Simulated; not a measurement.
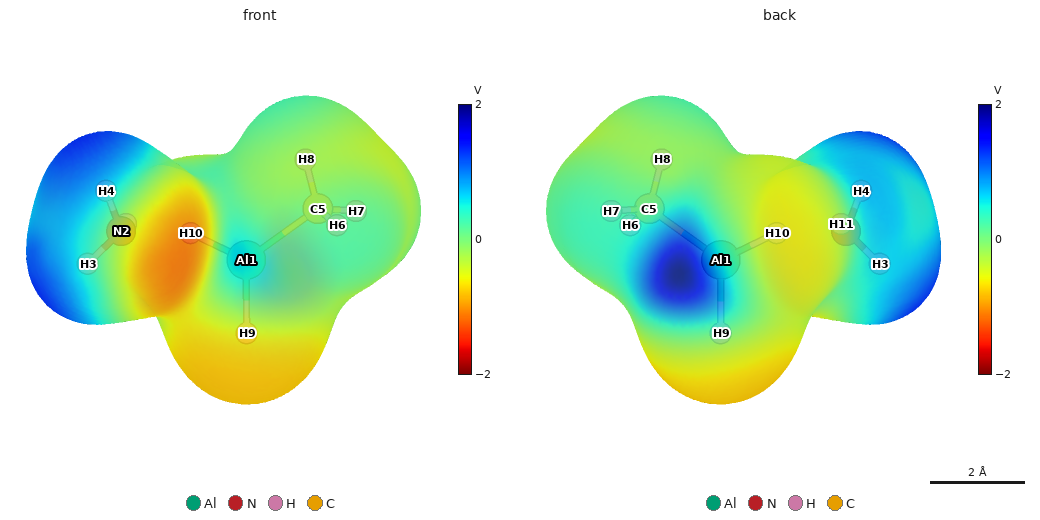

Figure. CH5Al···NH3. The molecular electrostatic potential painted on the density surface at 0.001 e/bohr³, seen from the front and from behind; red is negative and blue positive.

Not at a stationary point (largest force 1.0 eV/Å).

The calculation used an electronic-structure code, RKS B3LYP/6-31G*.

Input

```
crystal:
  periodic: [false, false, false]
  atoms:
    - { symbol: Al, position_ang: [0.0, 0.0, 0.0] }
    - { symbol: "N", position_ang: [0.0, 0.0, 2.27] }
    - { symbol: H, position_ang: [-0.877, -0.2713, 2.8] }
    - { symbol: H, position_ang: [0.877, 0.2713, 2.8] }
    - { symbol: C, position_ang: [1.706, 0.0, -0.985] }
    - { symbol: H, position_ang: [2.0356, -1.0462, -1.1552] }
    - { symbol: H, position_ang: [1.5695, 0.508, -1.9624] }
    - { symbol: H, position_ang: [2.4756, 0.5381, -0.3932] }
    - { symbol: H, position_ang: [-1.351, 0.0, -0.78] }
    - { symbol: H, position_ang: [-0.2326, 1.7497, 0.5865] }
    - { symbol: H, position_ang: [-0.1826, 1.3735, 1.5699] }
basis:
  gaussian: { orbitals: "6-31G*" }
hamiltonian:
  xc: b3lyp
relax:
  f_tol: 0.15
  max_steps: 25
  restrain:
    - { distance: [0, 9], at: 1.56, k: 30.0 }
    - { distance: [10, 1], at: 1.06, k: 30.0 }
    - { distance: [0, 1], at: 3.12, k: 30.0 }
    - { distance: [10, 9], at: 1.86, k: 30.0 }
output:
  orbitals: {}
```

Run with:

```sh
dft run input.yaml --threads 1 --pin off --max-ram 2048MiB --backend cpu --events-out ev --progress --plain --runs-dir out
```

The fields are those of the run's last geometry, not of the input's.

Describe the electrostatic potential map.

Answer. The most negative region (about −1.2 V) lies over N2, the most positive (about +1.7 V) over Al1. N2 is a likely acceptor of a hydrogen bond.

Time and hardware: the B3LYP/6-31G* relaxation behind this (11 atoms in its input) took 30 s of wall time on one thread of Arm Neoverse V1, with a peak memory of 0.14 GiB. The host was shared with other jobs. The program was a development build.
